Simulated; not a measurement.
**Run report: ZrH₂ClF₃, geometry relaxation**

System: ZrH₂ClF₃.
Method: RKS PBE/def2-SVP.

It belongs to a series of runs on one base structure; here: end point A relaxed.

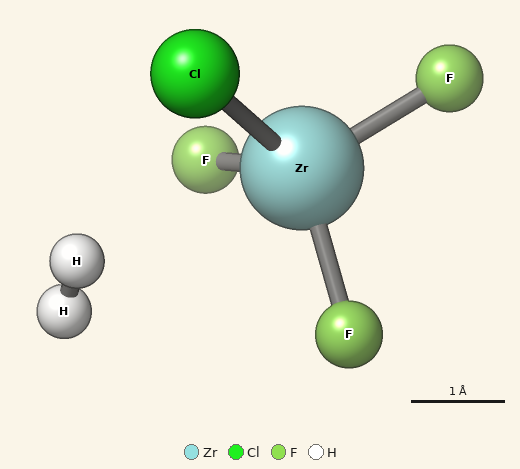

Figure 1. The input geometry (ball-and-stick view, seen at a tilt). Sticks mark near contacts.

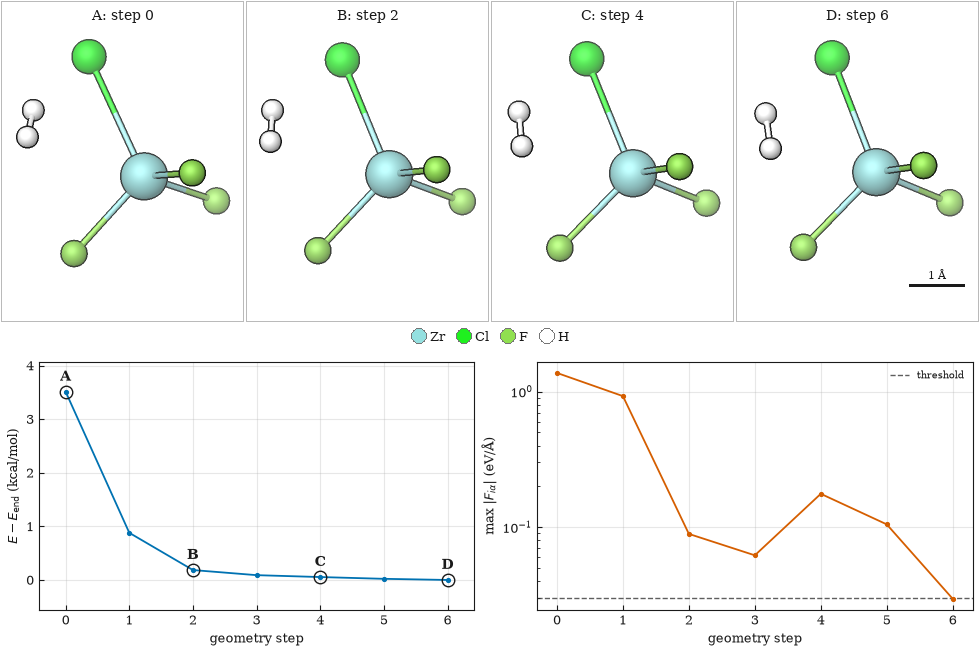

Figure 2. Frames of the relaxation (ball-and-stick view, seen at a tilt) above the curves, on which the letters mark them (the first geometry is step 0 here and step 1 in the log).

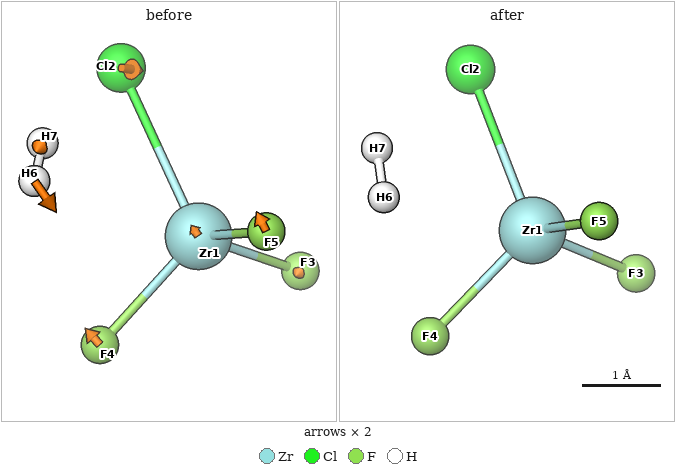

Figure 3. Before (left) and after (right) the relaxation, at one scale (ball-and-stick view, seen at a tilt). The orange arrows give the displacements, magnified 2 times. After 6 geometry steps the energy has fallen by 3.51 kcal/mol. The largest force component goes from 1.4 to 0.03 eV/Å. The atom that moves furthest after the best rigid fit is H6 (0.26 Å). By element the largest moves are H 0.26 Å, Cl 0.22 Å, F 0.15 Å, Zr 0.09 Å. Among the contacts that change: Zr1–Cl2 2.478 → 2.366 Å, H6–H7 0.723 → 0.771 Å, Zr1–F4 1.899 → 1.906 Å. Among the angles that change: Cl2–Zr1–F3 108.7° → 106.5°. (Atoms are counted from 1 in the order of the input.)

The input and output of the run follow.

Input file:
```yaml
crystal:
  periodic: [false, false, false]
  atoms:
    - { symbol: Zr, position_ang: [0.182057, -0.000129, 0.027139] }
    - { symbol: Cl, position_ang: [0.272614, 6.9e-05, 2.503329] }
    - { symbol: F, position_ang: [1.956833, 0.00072, -0.645901] }
    - { symbol: F, position_ang: [-0.668009, 1.552901, -0.660561] }
    - { symbol: F, position_ang: [-0.666, -1.554218, -0.660575] }
    - { symbol: H, position_ang: [-2.666984, 0.010251, 1.109792] }
    - { symbol: H, position_ang: [-2.14251, -0.009594, 1.607177] }
basis:
  gaussian: { orbitals: def2-SVP }
hamiltonian:
  xc: pbe
relax:
  f_tol: 0.03
  max_steps: 50
```

Run as:
```bash
dft run input.yaml --threads 2 --pin off --max-ram 3072MiB --backend cpu --events-out ev --progress --plain --runs-dir out
```

The program's output:
```
The last accepted step is kept in [file] (removed where the run ends without a failure and the disk answers)
Engine: dft, aarch64-unknown-linux-gnu
Functional definition: PBE
  parameter kappa = 0.804
  parameter beta = 0.06672455060314922
  exchange = pbe_x(kappa = kappa, mu = beta*pi^2/3)
  correlation = pbe_c(beta = beta)
1033 factors; their error is unknown
mean field evaluation 1: about -21966.0247 eV, gradient 6.0e1 eV
mean field evaluation 2: about -21881.8731 eV, gradient 2.4e2 eV
mean field evaluation 4: about -21971.7929 eV, gradient 7.5e0 eV
mean field evaluation 8: about -21971.9191 eV, gradient 1.1e-1 eV
mean field evaluation 16: about -21971.8718 eV, gradient 1.4e-4 eV
mean field -21971.87183620 eV, -807.4513969106 hartree, gradient 9.9e-6 eV, S^2 0.000000; 0 other end points of the search recorded, 0 dependent functions left out
the calculation of the forces begins
reference -21971.87191414 eV, -807.4513997751 hartree; 29, 29 occupied and 72, 72 virtual orbitals, 1033 factors
relax step   1: F+E_penalty+E_count = -21971.87183620 eV  Δ(F+E_penalty+E_count) = +0.000e0 eV  max|allowed force component| = 1.373e0 eV/Å  Δτ_max = 0.0000 Å  (28 SCF iters, accepted)
these checks for a lower state are left out or cut short: starts, cluster_reference, orbital_swaps, neighbouring_geometries, increment
1033 factors; their error is unknown
mean field -21971.98594395 eV, -807.4555902930 hartree, gradient 1.2e-5 eV, S^2 0.000000; 0 other end points of the search recorded, 0 dependent functions left out
the calculation of the forces begins
reference -21971.98602256 eV, -807.4555931822 hartree; 29, 29 occupied and 72, 72 virtual orbitals, 1033 factors
relax step   2: F+E_penalty+E_count = -21971.98594395 eV  Δ(F+E_penalty+E_count) = -1.141e-1 eV  max|allowed force component| = 9.260e-1 eV/Å  Δτ_max = 0.1933 Å  (34 SCF iters, accepted)
these checks for a lower state are left out or cut short: starts, cluster_reference, orbital_swaps, neighbouring_geometries, increment
1033 factors; their error is unknown
mean field evaluation 32: about -21972.0161 eV, gradient 2.3e-4 eV
mean field -21972.01605711 eV, -807.4566969314 hartree, gradient 1.8e-5 eV, S^2 0.000000; 0 other end points of the search recorded, 0 dependent functions left out
the calculation of the forces begins
reference -21972.01613556 eV, -807.4566998142 hartree; 29, 29 occupied and 72, 72 virtual orbitals, 1033 factors
relax step   3: F+E_penalty+E_count = -21972.01605711 eV  Δ(F+E_penalty+E_count) = -3.011e-2 eV  max|allowed force component| = 8.915e-2 eV/Å  Δτ_max = 0.0714 Å  (28 SCF iters, accepted)
these checks for a lower state are left out or cut short: starts, cluster_reference, orbital_swaps, neighbouring_geometries, increment
1033 factors; their error is unknown
mean field -21972.02019211 eV, -807.4568488898 hartree, gradient 1.0e-5 eV, S^2 0.000000; 0 other end points of the search recorded, 0 dependent functions left out
the calculation of the forces begins
reference -21972.02027069 eV, -807.4568517777 hartree; 29, 29 occupied and 72, 72 virtual orbitals, 1033 factors
relax step   4: F+E_penalty+E_count = -21972.02019211 eV  Δ(F+E_penalty+E_count) = -4.135e-3 eV  max|allowed force component| = 6.197e-2 eV/Å  Δτ_max = 0.0962 Å  (28 SCF iters, accepted)
these checks for a lower state are left out or cut short: starts, cluster_reference, orbital_swaps, neighbouring_geometries, increment
1033 factors; their error is unknown
mean field -21972.02172405 eV, -807.4569051877 hartree, gradient 1.8e-5 eV, S^2 0.000000; 0 other end points of the search recorded, 0 dependent functions left out
the calculation of the forces begins
reference -21972.02180277 eV, -807.4569080807 hartree; 29, 29 occupied and 72, 72 virtual orbitals, 1033 factors
relax step   5: F+E_penalty+E_count = -21972.02172405 eV  Δ(F+E_penalty+E_count) = -1.532e-3 eV  max|allowed force component| = 1.762e-1 eV/Å  Δτ_max = 0.0627 Å  (28 SCF iters, accepted)
these checks for a lower state are left out or cut short: starts, cluster_reference, orbital_swaps, neighbouring_geometries, increment
1033 factors; their error is unknown
mean field -21972.02315475 eV, -807.4569577650 hartree, gradient 2.1e-5 eV, S^2 0.000000; 0 other end points of the search recorded, 0 dependent functions left out
the calculation of the forces begins
reference -21972.02323360 eV, -807.4569606624 hartree; 29, 29 occupied and 72, 72 virtual orbitals, 1033 factors
relax step   6: F+E_penalty+E_count = -21972.02315475 eV  Δ(F+E_penalty+E_count) = -1.431e-3 eV  max|allowed force component| = 1.048e-1 eV/Å  Δτ_max = 0.0378 Å  (27 SCF iters, accepted)
these checks for a lower state are left out or cut short: starts, cluster_reference, orbital_swaps, neighbouring_geometries, increment
1033 factors; their error is unknown
mean field -21972.02408183 eV, -807.4569918345 hartree, gradient 2.2e-5 eV, S^2 0.000000; 0 other end points of the search recorded, 0 dependent functions left out
the calculation of the forces begins
reference -21972.02416087 eV, -807.4569947390 hartree; 29, 29 occupied and 72, 72 virtual orbitals, 1033 factors
relax step   7: F+E_penalty+E_count = -21972.02408183 eV  Δ(F+E_penalty+E_count) = -9.271e-4 eV  max|allowed force component| = 2.962e-2 eV/Å  Δτ_max = 0.0552 Å  (28 SCF iters, accepted)
1033 factors; their error is unknown
mean field evaluation 64: about -21972.0241 eV, gradient 2.2e-5 eV
mean field -21972.02408183 eV, -807.4569918345 hartree, gradient 2.2e-5 eV, S^2 0.000000; 1 other end points of the search recorded, 0 dependent functions left out
the calculation of the forces begins
reference -21972.02416087 eV, -807.4569947390 hartree; 29, 29 occupied and 72, 72 virtual orbitals, 1033 factors
Total energy: -21972.02416087 eV, -807.4569947390 hartree
Atom 0 at     0.157210    -0.000172     0.114577 Å, force     0.029615    -0.000184     0.016623 eV/Å
Atom 1 at     0.497872    -0.001724     2.456242 Å, force    -0.005769     0.000108    -0.001554 eV/Å
Atom 2 at     1.882466     0.001355    -0.681363 Å, force    -0.017062    -0.000089     0.000282 eV/Å
Atom 3 at    -0.708039     1.576726    -0.514766 Å, force    -0.005063     0.016996    -0.007944 eV/Å
Atom 4 at    -0.705998    -1.577691    -0.515850 Å, force    -0.004879    -0.016884    -0.008226 eV/Å
Atom 5 at    -2.600906     0.004817     0.866643 Å, force    -0.000422    -0.000174     0.002271 eV/Å
Atom 6 at    -2.254604    -0.003312     1.554917 Å, force     0.003579     0.000228    -0.001452 eV/Å
Dipole moment:    -0.185304     0.000206     0.025614 e Å
```

Trajectory as extended XYZ (Å, eV, eV/Å), 7 frames, from step=1 to step=7:
```
7
Properties=species:S:1:pos:R:3:forces:R:3 step=1 energy=-21971.87184
Zr    0.1821   -0.0001    0.0271   -0.0033   0.0010   1.3174
Cl    0.2726    0.0001    2.5033    0.1486  -0.0018  -1.1978
F     1.9568    0.0007   -0.6459   -0.0284   0.0002   0.0105
F    -0.6680    1.5529   -0.6606    0.0031   0.0252  -0.0203
F    -0.6660   -1.5542   -0.6606    0.0034  -0.0254  -0.0199
H    -2.6670    0.0103    1.1098   -1.3732   0.0477  -1.3678
H    -2.1425   -0.0096    1.6072    1.2497  -0.0469   1.2779
7
Properties=species:S:1:pos:R:3:forces:R:3 step=2 energy=-21971.98594
Zr    0.1829    0.0000    0.0911    0.0133  -0.0012  -0.8951
Cl    0.4287   -0.0014    2.3893    0.0943  -0.0004   0.9260
F     1.9445    0.0010   -0.6153    0.0806   0.0004  -0.0339
F    -0.6652    1.5486   -0.6132   -0.0852   0.1801   0.0193
F    -0.6629   -1.5497   -0.6133   -0.0844  -0.1791   0.0190
H    -2.7238    0.0071    1.0204    0.0940  -0.0028   0.0542
H    -2.2361   -0.0056    1.6214   -0.1126   0.0031  -0.0895
7
Properties=species:S:1:pos:R:3:forces:R:3 step=3 energy=-21972.01606
Zr    0.2176   -0.0001    0.0685    0.0297  -0.0002  -0.0891
Cl    0.4708   -0.0013    2.4173   -0.0153  -0.0001   0.0426
F     1.9722    0.0012   -0.6591   -0.0085   0.0002  -0.0126
F    -0.6475    1.5609   -0.5977   -0.0084   0.0105   0.0388
F    -0.6449   -1.5625   -0.5980   -0.0084  -0.0105   0.0383
H    -2.7926    0.0081    1.0272   -0.0190   0.0005  -0.0873
H    -2.3075   -0.0063    1.6222    0.0298  -0.0004   0.0695
7
Properties=species:S:1:pos:R:3:forces:R:3 step=4 energy=-21972.02019
Zr    0.2024   -0.0003    0.0777   -0.0620   0.0002   0.0181
Cl    0.4546   -0.0015    2.4299    0.0248  -0.0002  -0.0076
F     1.9467    0.0013   -0.6750    0.0005   0.0001  -0.0105
F    -0.6756    1.5673   -0.5581    0.0210  -0.0128   0.0078
F    -0.6728   -1.5690   -0.5588    0.0208   0.0125   0.0075
H    -2.7171    0.0074    0.9676    0.0544  -0.0018   0.0334
H    -2.2702   -0.0054    1.5972   -0.0596   0.0019  -0.0487
7
Properties=species:S:1:pos:R:3:forces:R:3 step=5 energy=-21972.02172
Zr    0.1945   -0.0004    0.0889   -0.0471   0.0005   0.0252
Cl    0.4690   -0.0017    2.4387    0.0278  -0.0001  -0.0110
F     1.9282    0.0015   -0.6896   -0.0107   0.0001   0.0042
F    -0.6851    1.5708   -0.5358    0.0165  -0.0106  -0.0016
F    -0.6822   -1.5725   -0.5371    0.0161   0.0102  -0.0017
H    -2.6737    0.0063    0.9224    0.1009  -0.0030   0.1611
H    -2.2827   -0.0040    1.5929   -0.1035   0.0030  -0.1762
7
Properties=species:S:1:pos:R:3:forces:R:3 step=6 energy=-21972.02315
Zr    0.1823   -0.0003    0.1021   -0.0255   0.0002   0.0162
Cl    0.4884   -0.0018    2.4477    0.0128   0.0000  -0.0030
F     1.9092    0.0015   -0.6911   -0.0105   0.0000   0.0034
F    -0.6967    1.5716   -0.5201    0.0107   0.0077  -0.0076
F    -0.6940   -1.5732   -0.5214    0.0104  -0.0077  -0.0076
H    -2.6491    0.0057    0.8936    0.0671  -0.0018   0.1034
H    -2.2721   -0.0035    1.5696   -0.0651   0.0016  -0.1048
7
Properties=species:S:1:pos:R:3:forces:R:3 step=7 energy=-21972.02408
Zr    0.1572   -0.0002    0.1146    0.0296  -0.0002   0.0166
Cl    0.4979   -0.0017    2.4562   -0.0058   0.0001  -0.0016
F     1.8825    0.0014   -0.6814   -0.0171  -0.0001   0.0003
F    -0.7080    1.5767   -0.5148   -0.0051   0.0170  -0.0079
F    -0.7060   -1.5777   -0.5159   -0.0049  -0.0169  -0.0082
H    -2.6009    0.0048    0.8666   -0.0004  -0.0002   0.0023
H    -2.2546   -0.0033    1.5549    0.0036   0.0002  -0.0015
```

Summary:

```csv
quantity,value
outcome,converged
total energy,−21972.0242 eV
mean-field energy,−21972.0242 eV
largest force (length of the vector) at the end,0.034 eV/Å
hardware,"2 threads of Arm Neoverse V1, 24 GiB of memory available, shared host"
wall time,19 s (CPU time 36 s)
peak memory,0.15 GiB
```
